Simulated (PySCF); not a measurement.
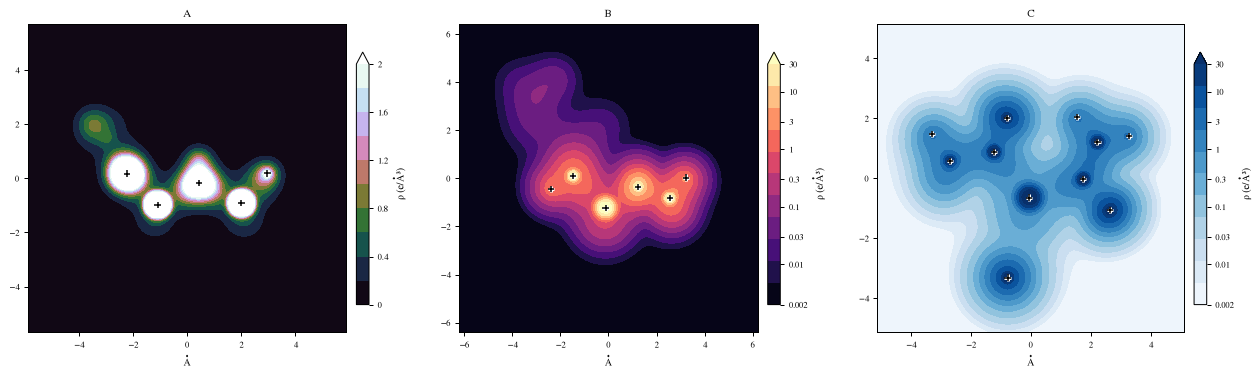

The electron density of 3 systems, each on a plane through atoms (crosses mark nuclei in the plane).

Computed with PBE0/pcSseg-1, SCF density, gas phase, non-relativistic (PySCF).

System 1: C4H14OSi3, the plane of atoms Si6, O7 and C8. Geometry: GFN2-xTB.

```yaml
atoms:
  - { symbol: C, position_ang: [3.7191, -0.2321, -0.9261] }
  - { symbol: C, position_ang: [2.9578, -0.5079, 0.1197] }
  - { symbol: Si, position_ang: [1.1319, -0.9670, 0.0399] }
  - { symbol: C, position_ang: [0.1280, 0.4942, 0.7399] }
  - { symbol: Si, position_ang: [0.2647, 2.0523, -0.3415] }
  - { symbol: Si, position_ang: [-1.6614, 0.0122, 1.1046] }
  - { symbol: O, position_ang: [-2.1811, -0.5300, -0.3319] }
  - { symbol: C, position_ang: [-3.4507, -1.0171, -0.6362] }
  - { symbol: H, position_ang: [4.7598, 0.0449, -0.8391] }
  - { symbol: H, position_ang: [3.3296, -0.2727, -1.9304] }
  - { symbol: H, position_ang: [3.4086, -0.4499, 1.1040] }
  - { symbol: H, position_ang: [0.9402, -2.1688, 0.8722] }
  - { symbol: H, position_ang: [0.7687, -1.2734, -1.3465] }
  - { symbol: H, position_ang: [0.5603, 0.7456, 1.7120] }
  - { symbol: H, position_ang: [1.6741, 2.4391, -0.4811] }
  - { symbol: H, position_ang: [-0.2967, 1.8336, -1.6752] }
  - { symbol: H, position_ang: [-0.4488, 3.1647, 0.3011] }
  - { symbol: H, position_ang: [-2.4822, 1.1387, 1.5736] }
  - { symbol: H, position_ang: [-1.7678, -1.0421, 2.1256] }
  - { symbol: H, position_ang: [-3.4505, -1.3425, -1.6773] }
  - { symbol: H, position_ang: [-3.7078, -1.8629, 0.0060] }
  - { symbol: H, position_ang: [-4.2066, -0.2394, -0.5024] }
```

System 2: C4H9FO2Si3 (SMILES C=C(F)[Si]1(C(C)=O)[SiH2]O[SiH2]1), the plane of atoms C2, Si4 and C5. Geometry: GFN2-xTB.

```xyz
19

C     2.1168   -2.3539    0.0403
C     0.8397   -2.0200    0.1046
F    -0.0893   -3.0172    0.2391
Si    0.0197   -0.3085    0.0422
C     1.3913    1.0294   -0.1875
C     0.9064    2.4405   -0.3821
O     2.5652    0.7382   -0.1745
Si   -1.7184    0.0750    1.6036
O    -2.7050    0.1169    0.2709
Si   -1.9895   -0.1560   -1.2025
H     2.4458   -3.3789    0.0902
H     2.8580   -1.5851   -0.0630
H     0.1682    2.6851    0.3776
H     1.7334    3.1460   -0.3444
H     0.4214    2.5062   -1.3544
H    -1.8484    1.3838    2.2447
H    -2.2215   -0.9885    2.4635
H    -2.2678    1.0314   -2.0110
H    -2.6358   -1.3352   -1.7647
```

System 3: H11NOSi4 (SMILES [SiH3]N[SiH2]O[SiH2][SiH3]), the plane of atoms N2, Si3 and O4. Geometry: GFN2-xTB.

| atom | x (Å) | y (Å) | z (Å) |
| --- | --- | --- | --- |
| Si | -2.9036 | -0.7000 | -0.4251 |
| N | -1.3718 | -0.2149 | 0.2133 |
| Si | -0.8095 | 1.3985 | 0.4611 |
| O | 0.7103 | 1.3000 | 1.0016 |
| Si | 2.2607 | 0.8275 | 0.8611 |
| Si | 2.3613 | -1.1472 | -0.3169 |
| H | -2.8966 | -2.1626 | -0.3976 |
| H | -4.0063 | -0.1714 | 0.3864 |
| H | -3.0151 | -0.1717 | -1.7848 |
| H | -0.8533 | -0.9281 | 0.6987 |
| H | -1.5122 | 2.1078 | 1.5268 |
| H | -0.8288 | 2.0905 | -0.8238 |
| H | 2.9503 | 1.9629 | 0.2327 |
| H | 2.6896 | 0.7583 | 2.2639 |
| H | 1.8798 | -2.3157 | 0.4386 |
| H | 3.7456 | -1.4720 | -0.6847 |
| H | 1.5927 | -1.1499 | -1.5684 |

**Which map belongs to which system?**

Panel A is system 3, H11NOSi4: the plane holds Si, N, O and H. Si–O (1.62 Å): ρ at the midpoint is about 1.1 e/Å³. Panel B is system 1, C4H14OSi3: the plane holds C, Si, O and H. C–O (1.39 Å): the density is about 2.1 e/Å³ at the midpoint, with its minimum of 1.8 e/Å³ about 0.5 Å from C. Panel C is system 2, C4H9FO2Si3: the plane holds C, F, Si, O and H. C–O (1.21 Å): ρ is about 3.3 e/Å³ halfway.

Timing: 3 timed runs behind this (PBE0/pcSseg-1 NMR shielding; inputs of 17 to 22 atoms) took 43 to 98 s of wall time each, on one thread of Arm Neoverse V1. The hosts were shared with other jobs, which can slow a run.
